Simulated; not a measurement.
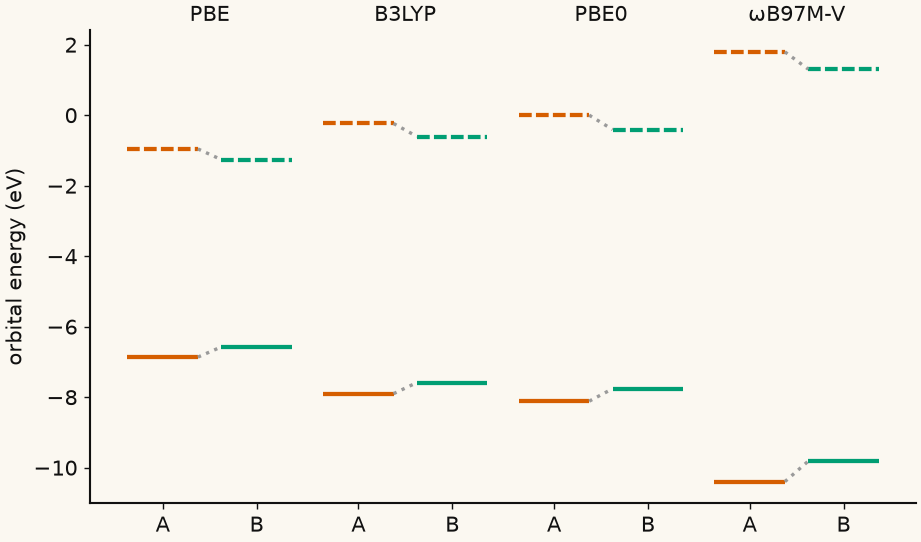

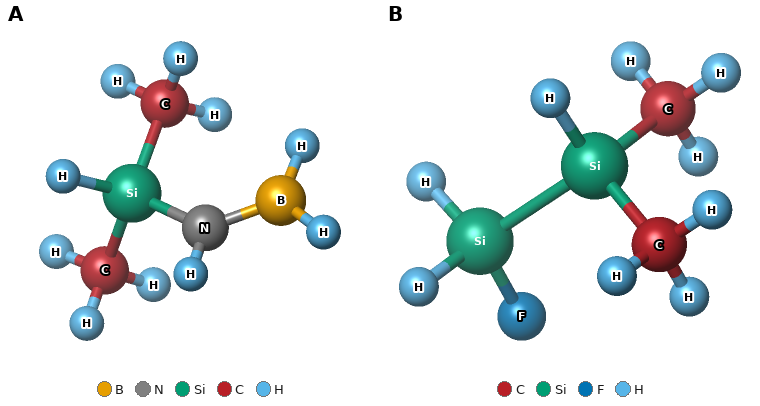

One change: A, C₂H₁₀BNSi (SMILES BN[SiH](C)C), becomes B, C₂H₉FSi₂ (SMILES C[SiH](C)[SiH2]F). BNH₃ (bound through N) on Si is replaced by SiH₂F (bound through Si). HOMO (solid) and LUMO (dashed) computed in def2-TZVPP at PBE0-D4/def2-TZVP geometries, both minima by their frequencies, gas phase. Empty levels above zero depend strongly on the basis.

**What does the change do to HOMO and LUMO?**

PBE: the HOMO rises by 0.29 eV, the LUMO falls by 0.30 eV, and the separation goes from 5.91 to 5.31 eV. B3LYP: the HOMO rises by 0.32 eV, the LUMO falls by 0.37 eV, and the separation goes from 7.67 to 6.98 eV. PBE0: the HOMO rises by 0.35 eV, the LUMO falls by 0.41 eV, and the separation goes from 8.11 to 7.35 eV. ωB97M-V: the HOMO rises by 0.58 eV, the LUMO falls by 0.49 eV, and the separation goes from 12.19 to 11.12 eV.

**Do the functionals agree on the effect?**

They agree on the direction for both levels; the HOMO shift lies between 0.29 and 0.58 eV and the LUMO shift between −0.49 and −0.30 eV, while the separations themselves differ by up to 6.3 eV between functionals.

Caveats: one conformer of each flexible molecule.
